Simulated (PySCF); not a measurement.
## C2H6SSi: one change and its effect

System: C2H6SSi.
Method of the first run: GIAO PBE0/6-31G* NMR shielding, non-relativistic, gas phase (PySCF 2.14.0).

The geometry comes from this level: PBE0-D3(BJ)/def2-SVP. Text and figures count atoms from 1; the logs count them from 0 in places.

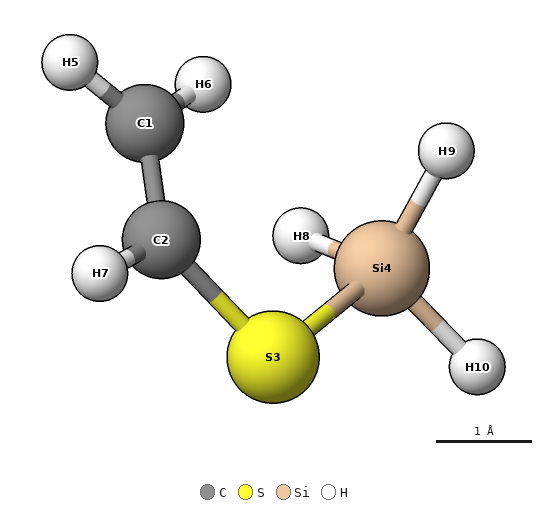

The structure as given in the input (ball-and-stick view, seen at a tilt; atoms are numbered from 1 in the order of the input).

## The input, the first run
```
{"job": {"kind": "nmr", "xc": "PBE0", "basis": "6-31G*", "pop": true}, "charge": 0, "multiplicity": 1}
C      1.525635    -0.553566    -0.098049
C      1.229323     0.711410    -0.407635
S     -0.327685     1.534079    -0.391304
Si    -1.686412     0.008284     0.278112
H      2.559552    -0.899795    -0.164890
H      0.780574    -1.285732     0.225744
H      2.021265     1.397899    -0.726462
H     -1.717673    -1.150108    -0.663342
H     -1.325781    -0.482878     1.641024
H     -3.007229     0.696081     0.301237
```

The first line tells a small driver script what to run in PySCF; the rest is the geometry in Å.

Launched with:
```bash
OMP_NUM_THREADS=1 python <driver script> task.json out
```

Hardware: 1 CPU thread, shared host.

## Output (the first run)
```
coarse grid: 9144 points
cycle   1  E = -767.1158947090  dE =  1.795e-01  |g| = 2.683e-01  |ddm| = 2.854e+00
cycle   2  E = -767.1169561803  dE = -1.061e-03  |g| = 2.662e-01  |ddm| = 6.069e-01
cycle   3  E = -767.1372908359  dE = -2.033e-02  |g| = 4.653e-02  |ddm| = 3.163e-01
cycle   4  E = -767.1377869264  dE = -4.961e-04  |g| = 2.333e-02  |ddm| = 7.460e-02
cycle   5  E = -767.1379436899  dE = -1.568e-04  |g| = 4.981e-03  |ddm| = 2.905e-02
cycle   6  E = -767.1379510599  dE = -7.370e-06  |g| = 1.422e-03  |ddm| = 8.160e-03
final grid: 78320 points
cycle   7  E = -767.0859746810  dE = -4.311e-06  |g| = 7.913e-03  |ddm| = 2.006e-02
cycle   8  E = -767.0859617894  dE =  1.289e-05  |g| = 1.024e-02  |ddm| = 2.100e-02
cycle   9  E = -767.0859930688  dE = -3.128e-05  |g| = 3.423e-04  |ddm| = 1.252e-02
cycle  10  E = -767.0859931077  dE = -3.893e-08  |g| = 9.740e-05  |ddm| = 6.059e-04
cycle  11  E = -767.0859931097  dE = -1.961e-09  |g| = 4.748e-05  |ddm| = 1.130e-04
cycle  12  E = -767.0859931102  dE = -5.662e-10  |g| = 1.219e-05  |ddm| = 5.430e-05
converged SCF energy = -767.0859931102

GIAO shielding tensors (ppm)
atom      isotropic    diamagn.    paramagn.     s11        s22        s33       span
  0 C       85.304     258.752    -173.448    -10.338     96.137    170.113    180.452
  1 C       68.683     256.392    -187.710    -29.878     71.297    164.629    194.506
  2 S      641.577    1058.057    -416.481    454.067    590.128    880.536    426.469
  3 Si     444.500     881.271    -436.771    403.933    445.097    484.472     80.539
  4 H       26.767      29.392      -2.626     24.466     25.235     30.598      6.132
  5 H       26.967      33.371      -6.404     24.663     24.898     31.340      6.678
  6 H       25.787      28.726      -2.939     21.880     26.176     29.303      7.423
  7 H       27.114      29.713      -2.599     23.969     25.047     32.326      8.358
  8 H       27.119      29.717      -2.598     23.975     25.056     32.325      8.351
  9 H       27.422      28.403      -0.981     24.280     25.335     32.652      8.372
```

For the second run the input was changed thus:
```diff
-"basis": "6-31G*"
+"basis": "def2-SVP"
```

Predict how the results change.

The total energy of the second run is 144.4 kcal/mol higher, which measures the change of settings and not a stability. The HOMO goes from −6.50 to −6.63 eV. The LUMO goes from 0.26 to 0.02 eV. The dipole moment goes from 1.22 to 1.02 D. Of all shieldings, the largest change is that of Si4, by +20.7 ppm. The number of SCF iterations is the same. The basis functions go from 76 to 94.

## Output (the second run)
```
coarse grid: 9144 points
cycle   1  E = -766.7540870287  dE =  1.424e-01  |g| = 2.464e-01  |ddm| = 3.086e+00
cycle   2  E = -766.7541842450  dE = -9.722e-05  |g| = 2.502e-01  |ddm| = 5.748e-01
cycle   3  E = -766.7716521026  dE = -1.747e-02  |g| = 5.090e-02  |ddm| = 3.030e-01
cycle   4  E = -766.7722660889  dE = -6.140e-04  |g| = 2.342e-02  |ddm| = 8.239e-02
cycle   5  E = -766.7724243311  dE = -1.582e-04  |g| = 4.779e-03  |ddm| = 3.094e-02
cycle   6  E = -766.7724313990  dE = -7.068e-06  |g| = 1.404e-03  |ddm| = 8.045e-03
final grid: 78320 points
cycle   7  E = -766.8558368035  dE = -5.294e-06  |g| = 7.607e-03  |ddm| = 2.302e-02
cycle   8  E = -766.8558239742  dE =  1.283e-05  |g| = 9.960e-03  |ddm| = 2.041e-02
cycle   9  E = -766.8558531354  dE = -2.916e-05  |g| = 4.088e-04  |ddm| = 1.237e-02
cycle  10  E = -766.8558531933  dE = -5.794e-08  |g| = 9.760e-05  |ddm| = 6.843e-04
cycle  11  E = -766.8558531954  dE = -2.071e-09  |g| = 4.554e-05  |ddm| = 1.220e-04
cycle  12  E = -766.8558531959  dE = -5.084e-10  |g| = 1.331e-05  |ddm| = 5.475e-05
converged SCF energy = -766.8558531959

GIAO shielding tensors (ppm)
atom      isotropic    diamagn.    paramagn.     s11        s22        s33       span
  0 C       82.396     254.134    -171.737    -16.118     89.436    173.870    189.988
  1 C       62.033     253.760    -191.727    -42.523     62.366    166.256    208.779
  2 S      658.798    1056.954    -398.156    476.249    623.417    876.727    400.479
  3 Si     465.250     879.612    -414.362    414.267    466.834    514.649    100.382
  4 H       26.106      29.051      -2.944     23.699     24.750     29.871      6.172
  5 H       26.426      33.593      -7.167     23.648     24.361     31.269      7.621
  6 H       25.275      29.112      -3.838     21.752     25.174     28.898      7.146
  7 H       26.726      29.752      -3.026     23.436     24.503     32.240      8.804
  8 H       26.734      29.756      -3.022     23.438     24.524     32.239      8.801
  9 H       26.852      28.227      -1.375     23.596     24.706     32.256      8.660
```

## The two runs side by side

| quantity | the first run | the second run |
| --- | --- | --- |
| outcome | converged | converged |
| total energy (hartree) | −767.085993 | −766.855853 |
| HOMO (eV) | −6.50 | −6.63 |
| LUMO (eV) | 0.26 | 0.02 |
| dipole moment (D) | 1.22 | 1.02 |
| shielding of C1 (ppm) | 85.3 | 82.4 |
| shielding of C2 (ppm) | 68.7 | 62.0 |
| shielding of S3 (ppm) | 641.6 | 658.8 |
| shielding of Si4 (ppm) | 444.5 | 465.2 |
| shielding of H5 (ppm) | 26.8 | 26.1 |
| shielding of H6 (ppm) | 27.0 | 26.4 |
| shielding of H10 (ppm) | 27.4 | 26.9 |
| SCF iterations | 12 | 12 |
| basis functions | 76 | 94 |
| wall time (shared host) | 5.5 s | 5.8 s |

Hardware for the timed runs behind this: one thread of Arm Neoverse V1. The machines were shared with other jobs.
